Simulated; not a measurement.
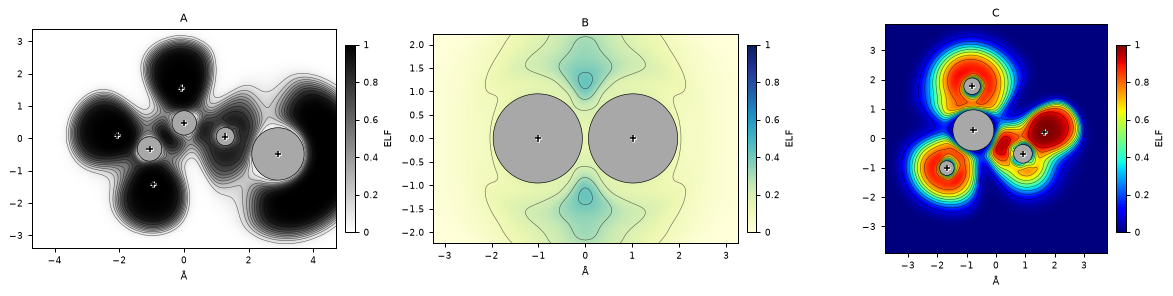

The ELF of 3 systems, each on a plane through atoms (crosses mark nuclei in the plane; grey discs cover the cores).

Computed with an electronic-structure code, isolated molecule in a Gaussian basis; Kohn-Sham density functional theory, functional PBE0.

System 1: Cu2, a plane that holds the molecular axis. Geometry: B3LYP/6-31G*.

```xyz
2

Cu    0.0000    0.0000   -1.0152
Cu    0.0000    0.0000    1.0152
```

System 2: C2H3AlO (SMILES C=C[O][Al]), the molecular plane. Geometry: r2SCAN-D4/def2-SVP.

```xyz
7

C    -0.1203    1.6079   -0.8149
C     1.2183    1.5481   -0.8357
Al   -1.9016    0.1100    1.1622
O    -0.9010    0.9505    0.0527
H    -0.6738    2.2250   -1.5384
H     1.7724    0.9362   -0.1187
H     1.7731    2.1199   -1.5816
```

System 3: FH3NOSi (SMILES [NH3+][Si](=O)F) (charge +1), the plane of atoms F1, Si4 and N2. Geometry: PBE0-D3(BJ)/def2-SVP.

```tsv
atom	x (Å)	y (Å)	z (Å)
F	1.8101	-2.0090	1.9686
N	0.0374	-1.0472	0.2671
O	2.7981	-0.4363	-0.2842
Si	1.8611	-1.1411	0.6582
H	-0.1006	-0.4927	-0.5925
H	-0.5161	-0.6019	1.0168
H	-0.3926	-1.9734	0.1121
```

> Which map belongs to which system?

Panel A is system 2, C2H3AlO: the plane holds C, Al, O and H. C–O (1.34 Å): the ELF peaks at about 0.90 between the atoms: a shared but strongly polarised pair. Panel B is system 1, Cu2: the plane holds Cu. Cu–Cu (2.03 Å): the ELF is about 0.15 at the midpoint. Panel C is system 3, FH3NOSi: the plane holds F, N, O, Si and H. Si–O (1.50 Å): the ELF peaks at about 0.80 in the valence shell of O, 0.6 Å from its nucleus, and is about 0.50 at the midpoint.

Timing: 3 timed runs behind this (inputs of 2 to 7 atoms) took 4.8 to 5.1 s of wall time each, on one thread of various Intel Xeon processors. Launch command: `dft run input.yaml --threads 1 --pin off --max-ram 2610MiB --events-out events.jsonl --progress --plain --runs-dir runs`. The hosts were shared, and the program was a development build.
